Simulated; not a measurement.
**Geometry relaxation, with input and output: MoHS2 (part 1 of 3)**

The run: geometry relaxation of MoHS2 (slab, 4 atoms in the cell). Method and program: DFT PBE+D3(BJ), scalar-relativistic, plane waves, PAW, PAW set soft_1, spin-polarised.

The input holds or restrains some coordinates. Forces given for the steps count only the free coordinates.

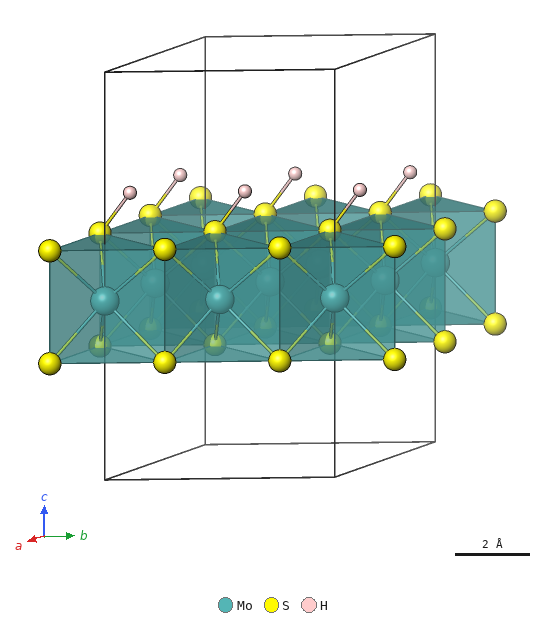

Figure 1. The structure as given in the input (polyhedral view of the 2 × 2 repeat of the cell, with the vacuum cut short, seen slightly off an axis; polyhedra are completed across the faces of the cell). An atom can appear more than once, as a periodic image.

The input:
```yaml
crystal:
  lattice:
    - [3.154034439, 0.0, 0.0]
    - [-1.5770172195, 2.7314739486, 0.0]
    - [0.0, 0.0, 18.6349137344]
  atoms:
    - { symbol: Mo, position: [0.0, 0.0, 0.2987648318] }
    - { symbol: S, position: [0.3333333333, 0.6666666667, 0.3828788175] }
    - { symbol: S, position: [0.3333333333, 0.6666666667, 0.2146508461] }
    - { symbol: H, position: [0.5, 1.0, 0.4467039862], spin: 1.0 }
basis:
  ecutwfc: 420
kpoints:
  mp_grid: { grid: [9, 9, 1] }
hamiltonian:
  xc: pbe
  pseudopotentials: { kind: paw, paw: { folder: soft_1 } }
  dispersion: d3bj
scf:
  occupations: { method: gaussian, width: 0.05 }
output:
  forces: true
  eigenvalues: true
  populations: true
magnetization:
  spin_polarized: true
relax:
  adjacent_minimum: "off"
  f_tol: 0.025
  max_steps: 16
  constraints: [{ sites: [0, 1, 2] }, { sites: [3], fix: xy }]
efield:
  axis: 3
  dipole_correction: true
  ramp_width: 0.04
```

Machine: 1 thread of Arm Neoverse N1, 98 GiB of memory available, shared host.

Launched with:
```bash
dft run input.yaml --threads 1 --pin off --max-ram 3072MiB --backend cpu --events-out ev --progress --plain --runs-dir out
```

What the program printed:
```
Engine: dft, aarch64-unknown-linux-gnu
Pseudopotentials: kind: paw
Pseudopotential: Mo, paw, valence charge 14, recommended cutoff 420 eV (normal), [file]
Pseudopotential: S, paw, valence charge 6, recommended cutoff 420 eV (normal), [file]
Pseudopotential: H, paw, valence charge 1, recommended cutoff 420 eV (normal), [file]
Functional definition: PBE
  parameter kappa = 0.804
  parameter beta = 0.06672455060314922
  exchange = pbe_x(kappa = kappa, mu = beta*pi^2/3)
  correlation = pbe_c(beta = beta)
Crystal: 4 atoms, lattice volume = 160.543 Å³
Basis set: ecut = 420 eV, 3111 PW (Γ), exchange–correlation on 48×48×250 points (8 copies of the dense FFT grid, shifted against one another)
Bands: 18, of which v1, the nominal top of the filled ones, is band 14 counted from 1 (13 counted from 0)
Symmetry: 2 space group operations
k-points: 25 of 81 (time reversal used)
Non-local potential: Mo, projectors of the file, l = 0: 3, l = 1: 2, l = 2: 2, l = 3: 1
Non-local potential: S, projectors of the file, l = 0: 2, l = 1: 2, l = 2: 1
Non-local potential: H, projectors of the file, l = 0: 2, l = 1: 1
PAW form: soft (Blöchl's): semilocal exchange-correlation on the pseudo side does not see the compensation charge
PAW one-centre angular grid: Mo, 590 points (default); XC on 64 Gauss nodes
PAW one-centre angular grid: S, 110 points (default); XC on 64 Gauss nodes
PAW one-centre angular grid: H, 110 points (default); XC on 64 Gauss nodes
Initial density: superposition of atomic densities (neutral atoms: chi_scale 0, normalization atom)
Starting moments: Σ|m| = 1 μB on 1 of 4 sites
Initial wavefunctions: pseudopotential atomic-orbital guess
Functional: x = pbe(κ = 0.804, μ = 0.2195149727645171), c = pbe(β = 0.06672455060314922)
SCF iter   1: F=—  HF=-6778.805395 eV  |F-HF|=—  |Δ(HF+E_count)|=         —  Δρ=2.81e-2 (↑2.31e-2 ↓2.81e-2)  dr2=5.45e0  dr2_m=1.34e-1  M=0.673 μB ∫|m|=0.729 μB  β_m=0.30  ethr=3.10e-3  p=-0.000 e·Å  D=-4.29e-7 V/Å  ΔV_dip=0.00 eV  dr2_dipole=1.07e-1  V_vac-E_F(+/−)=4.85/4.85 eV  ⟨swp⟩=11.5  Hψ=7220  notcnv=0
efield: sawtooth ramp at fractional position 0.8107 (placed from the atoms, in the widest stretch of the axis that holds none; the zero of the levels goes with the place), width 0.0400; the density the first Hamiltonian is built on has a dipole p = -0.000 e·Å; the dipole correction subtracts the counter field D = -4.29e-7 V/Å, which shifts the + side's vacuum level by +0.00 eV against the − side's; the planar-averaged density in the ramp window peaks in size at 5.9e-7 e/Å³
preconditioner: auto → none  [insulator: Δε(μ)=0.081 eV  Ē_g=9.278 eV  σ=0.050 eV  W_gap=0.75  n_scr=12 (ndim 8)  ℏωp=12.8 eV  f_vac=0.604  D(μ)=1.21/eV (n_scr^D=6)  ε∞_Penn≈2.9]
SCF iter   2: F=—  HF=-6778.373068 eV  |F-HF|=—  |Δ(HF+E_count)|=   4.32e-1  Δρ=1.64e-2 (↑1.52e-2 ↓1.64e-2)  dr2=4.75e0  dr2_m=1.09e-1  M=0.604 μB ∫|m|=0.657 μB  β_m=0.30  ethr=3.10e-3  p=0.131 e·Å  D=1.48e-1 V/Å  ΔV_dip=-2.75 eV  dr2_dipole=5.41e-1  V_vac-E_F(+/−)=4.46/7.21 eV  ⟨swp⟩=4.2  Hψ=2700  notcnv=0  defer=15  κ⁻¹=1.0e0(r=1)
preconditioner: auto → LDOS  [metal: Δε(μ)=0.034 eV  Ē_g=8.450 eV  σ=0.050 eV  W_gap=0.36  n_scr=12 (ndim 8)  ℏωp=12.8 eV  f_vac=0.608  D(μ)=1.83/eV (n_scr^D=8)]
spin=Collinear: LDOS preconditioning applied to the charge; magnetization (m = ρ↑ − ρ↓) channel mixes plain (no charge-response kernel on spin).
SCF iter   3: F=—  HF=-6778.001663 eV  |F-HF|=—  |Δ(HF+E_count)|=   3.71e-1  Δρ=1.31e-2 (↑8.91e-3 ↓1.31e-2)  dr2=4.76e-1  dr2_m=6.71e-2  M=0.486 μB ∫|m|=0.535 μB  β_m=0.30  ethr=3.10e-3  p=0.046 e·Å  D=5.14e-2 V/Å  ΔV_dip=-0.96 eV  dr2_dipole=8.38e-3  V_vac-E_F(+/−)=4.50/5.46 eV  ⟨swp⟩=3.5  Hψ=1961  notcnv=0  defer=15  κ⁻¹=1.3e-2(r=2)
SCF iter   4: F=—  HF=-6777.988071 eV  |F-HF|=—  |Δ(HF+E_count)|=   1.36e-2  Δρ=8.59e-3 (↑4.88e-3 ↓8.59e-3)  dr2=8.90e-2  dr2_m=4.77e-2  M=0.404 μB ∫|m|=0.450 μB  β_m=0.30  ethr=1.76e-3  p=0.041 e·Å  D=4.62e-2 V/Å  ΔV_dip=-0.86 eV  dr2_dipole=5.54e-3  V_vac-E_F(+/−)=4.20/5.06 eV  ⟨swp⟩=2.4  Hψ=1613  notcnv=0  defer=16  κ⁻¹=6.5e-4(r=3)
SCF iter   5: F=—  HF=-6778.030555 eV  |F-HF|=—  |Δ(HF+E_count)|=   4.25e-2  Δρ=6.32e-3 (↑3.84e-3 ↓6.32e-3)  dr2=4.64e-2  dr2_m=3.43e-2  M=0.327 μB ∫|m|=0.371 μB  β_m=0.30  ethr=3.30e-4  p=0.040 e·Å  D=4.49e-2 V/Å  ΔV_dip=-0.84 eV  dr2_dipole=3.75e-4  V_vac-E_F(+/−)=3.99/4.83 eV  ⟨swp⟩=2.4  Hψ=1625  notcnv=0  defer=16  κ⁻¹=1.8e-4(r=4)
SCF iter   6: F=—  HF=-6778.061902 eV  |F-HF|=—  |Δ(HF+E_count)|=   3.13e-2  Δρ=5.39e-3 (↑3.37e-3 ↓5.39e-3)  dr2=3.17e-2  dr2_m=2.58e-2  M=0.249 μB ∫|m|=0.294 μB  β_m=0.30  ethr=1.72e-4  p=0.043 e·Å  D=4.89e-2 V/Å  ΔV_dip=-0.91 eV  dr2_dipole=1.38e-3  V_vac-E_F(+/−)=3.92/4.83 eV  ⟨swp⟩=2.0  Hψ=1259  notcnv=0  defer=16  κ⁻¹=3.4e-6(r=5)
SCF iter   7: F=—  HF=-6778.087259 eV  |F-HF|=—  |Δ(HF+E_count)|=   2.54e-2  Δρ=4.69e-3 (↑3.11e-3 ↓4.69e-3)  dr2=3.65e-2  dr2_m=1.93e-2  M=0.186 μB ∫|m|=0.231 μB  β_m=0.30  ethr=1.18e-4  p=0.043 e·Å  D=4.89e-2 V/Å  ΔV_dip=-0.91 eV  dr2_dipole=6.74e-4  V_vac-E_F(+/−)=3.90/4.81 eV  ⟨swp⟩=1.8  Hψ=1151  notcnv=0  defer=15  κ⁻¹=2.9e-6(r=6)
SCF iter   8: F=—  HF=-6778.101288 eV  |F-HF|=—  |Δ(HF+E_count)|=   1.40e-2  Δρ=3.34e-3 (↑3.34e-3 ↓3.25e-3)  dr2=6.83e-3  dr2_m=1.48e-2  M=0.133 μB ∫|m|=0.178 μB  β_m=0.30  ethr=1.18e-4  p=0.050 e·Å  D=5.60e-2 V/Å  ΔV_dip=-1.04 eV  dr2_dipole=9.27e-5  V_vac-E_F(+/−)=3.77/4.82 eV  ⟨swp⟩=1.9  Hψ=1258  notcnv=0  defer=15  κ⁻¹=1.6e-6(r=7)
SCF iter   9: F=—  HF=-6778.112565 eV  |F-HF|=—  |Δ(HF+E_count)|=   1.13e-2  Δρ=2.89e-3 (↑2.42e-3 ↓2.89e-3)  dr2=2.50e-3  dr2_m=1.02e-2  M=0.099 μB ∫|m|=0.141 μB  β_m=0.46  ethr=2.53e-5  p=0.049 e·Å  D=5.54e-2 V/Å  ΔV_dip=-1.03 eV  dr2_dipole=5.57e-4  V_vac-E_F(+/−)=3.80/4.83 eV  ⟨swp⟩=2.1  Hψ=1505  notcnv=0  defer=16
Mixer restart at iter 9: flushing history
spin-set hold released at iteration 9 (site moments contracting): the magnetisation degrees of freedom join the quasi-Newton model from the next iteration; the mixer history was flushed
SCF iter  10: F=—  HF=-6778.123826 eV  |F-HF|=—  |Δ(HF+E_count)|=   1.13e-2  Δρ=2.14e-3 (↑1.75e-3 ↓2.14e-3)  dr2=1.89e-3  dr2_m=5.44e-3  M=0.068 μB ∫|m|=0.103 μB  β_m=0.65  ethr=9.25e-6  p=0.049 e·Å  D=5.51e-2 V/Å  ΔV_dip=-1.03 eV  dr2_dipole=4.29e-4  V_vac-E_F(+/−)=3.80/4.82 eV  ⟨swp⟩=2.0  Hψ=1389  notcnv=0  defer=16
density mixer auto → msr1: a metal under ldos (density of states about μ 0.80 of a free-electron gas's, 12 screened modes)
SCF iter  11: F=—  HF=-6778.135787 eV  |F-HF|=—  |Δ(HF+E_count)|=   1.20e-2  Δρ=3.71e-4 (↑3.00e-4 ↓3.71e-4)  dr2=6.01e-4  dr2_m=1.19e-4  M=0.005 μB ∫|m|=0.010 μB  β_m=0.67  ethr=7.01e-6  p=0.047 e·Å  D=5.34e-2 V/Å  ΔV_dip=-0.99 eV  dr2_dipole=1.58e-4  V_vac-E_F(+/−)=3.79/4.78 eV  ⟨swp⟩=3.3  Hψ=2250  notcnv=0  defer=16
SCF iter  12: F=—  HF=-6778.135903 eV  |F-HF|=—  |Δ(HF+E_count)|=   1.16e-4  Δρ=1.52e-4 (↑1.51e-4 ↓1.52e-4)  dr2=1.53e-4  dr2_m=2.54e-5  M=0.005 μB ∫|m|=0.008 μB  β_m=0.83  ethr=2.23e-6  p=0.047 e·Å  D=5.27e-2 V/Å  ΔV_dip=-0.98 eV  dr2_dipole=4.29e-5  V_vac-E_F(+/−)=3.79/4.78 eV  ⟨swp⟩=1.9  Hψ=1394  notcnv=0  defer=13
SCF iter  13: F=—  HF=-6778.135941 eV  |F-HF|=—  |Δ(HF+E_count)|=   3.82e-5  Δρ=5.99e-5 (↑5.93e-5 ↓5.99e-5)  dr2=2.52e-5  dr2_m=3.36e-6  M=0.003 μB ∫|m|=0.004 μB  β_m=0.73  ethr=5.67e-7  p=0.046 e·Å  D=5.19e-2 V/Å  ΔV_dip=-0.97 eV  dr2_dipole=6.20e-6  V_vac-E_F(+/−)=3.80/4.77 eV  ⟨swp⟩=2.3  Hψ=1361  notcnv=0  defer=13
SCF iter  14: F=—  HF=-6778.135949 eV  |F-HF|=—  |Δ(HF+E_count)|=   7.56e-6  Δρ=3.17e-5 (↑3.17e-5 ↓2.65e-5)  dr2=2.45e-6  dr2_m=7.87e-7  M=0.002 μB ∫|m|=0.002 μB  β_m=0.82  ethr=5.79e-8  p=0.046 e·Å  D=5.17e-2 V/Å  ΔV_dip=-0.96 eV  dr2_dipole=2.31e-7  V_vac-E_F(+/−)=3.81/4.77 eV  ⟨swp⟩=10.7  Hψ=4837  notcnv=0
SCF iter  15: F=—  HF=-6778.135950 eV  |F-HF|=—  |Δ(HF+E_count)|=   9.94e-7  Δρ=1.56e-5 (↑1.20e-5 ↓1.56e-5)  dr2=4.10e-7  dr2_m=1.91e-7  M=0.001 μB ∫|m|=0.001 μB  β_m=0.86  ethr=9.06e-9  p=0.046 e·Å  D=5.16e-2 V/Å  ΔV_dip=-0.96 eV  dr2_dipole=8.32e-9  V_vac-E_F(+/−)=3.81/4.77 eV  ⟨swp⟩=5.5  Hψ=3629  notcnv=0
SCF iter  16: F=—  HF=-6778.135950 eV  |F-HF|=—  |Δ(HF+E_count)|=   1.47e-7  Δρ=3.24e-6 (↑3.24e-6 ↓2.53e-6)  dr2=3.64e-8  dr2_m=7.43e-9  M=0.000 μB ∫|m|=0.000 μB  β_m=0.84  ethr=1.52e-9  p=0.046 e·Å  D=5.15e-2 V/Å  ΔV_dip=-0.96 eV  dr2_dipole=3.91e-11  V_vac-E_F(+/−)=3.81/4.77 eV  ⟨swp⟩=4.1  Hψ=2878  notcnv=0
SCF iter  17: F=-6778.135950 eV  HF=-6778.135950 eV  |F-HF|=7.57e-10  |Δ(HF+E_count)|=   1.26e-8  Δρ=1.37e-6 (↑9.18e-7 ↓1.37e-6)  dr2=6.08e-9  dr2_m=8.91e-10  M=-0.000 μB ∫|m|=0.000 μB  ethr=1.35e-10  p=0.046 e·Å  D=5.15e-2 V/Å  ΔV_dip=-0.96 eV  dr2_dipole=2.60e-11  V_vac-E_F(+/−)=3.81/4.77 eV  ⟨swp⟩=3.4  Hψ=2197  notcnv=0
WARN: the starting moments were not kept: the SCF closed with an absolute magnetisation of 3.5e-5 μB, where they sum to 1 μB in size (1 site). That is at most 0.1 of that sum. Measured as dr2_m measures the in/out step, that magnetisation stands 1.8e-10 eV from none, at or under the dr2_threshold of 1.6e-5 eV: it is no larger than a step whose dr2_m would equal this threshold. The system may hold no moment; this SCF shows only that its start led to no more than that. To try another start: raise the starting moments (crystal.atoms[].spin, magnetization.per_species, magnetization.initial_magnetization, or on a non-collinear deck that types none of these the spinor_matrix: blocks that start its atoms; where the total moment is fixed, keep their sum and leave initial_magnetization as it is; typed ones take the place of any that the run laid by itself, positive ones on a crystal's lanthanoids without a Hubbard term where scf.initial_density.shell_occupations: [] is typed) or, if the notice of its spin-set hold's release reads "site moments contracting" or "site moments show no strong build", lengthen the hold (scf.mixing.spin_hold: { on: { confirm: 4 } }). Each may lead to a state that holds a moment. A second SCF, from the converged charge density, with the starting moments and any scf.initial_density.shell_occupations laid on it anew, would have followed, and was not run: the deck does not ask for one (magnetization.retry_lost_moments is false, the default). To let it run, set magnetization.retry_lost_moments: true and run the deck again, where that key's refused combinations let it; where memory then withholds it, that run's warning says so.
SCF 1 converged in 17 iterations: F = -6778.135950 eV  dr2 = 6.08e-9
  greatest PAW one-centre occupation: 0.999 electrons in one spin orbital (limit 2), on the Mo atom at site 0 (counted from 0), in its partial waves of l = 0
relax step   1: F+E_penalty+E_count = -6778.13594976 eV  Δ(F+E_penalty+E_count) = +0.000e0 eV  max|allowed force component| = 4.011e-1 eV/Å  Δτ_max = 0.0000 Å  (17 SCF iters, dr2 threshold 1.56e-5 eV, accepted)
Initial density: handed on by an earlier stage of this run
Starting moments: Σ|m| = 1 μB on 1 of 4 sites; this step starts from the density that it was given
Initial wavefunctions: those handed on with the density
iter 1 solved again at ethr=5.55e-6 eV; its pass at ethr=3.10e-3 eV (dr2=1.50e-3 eV) is discarded
```
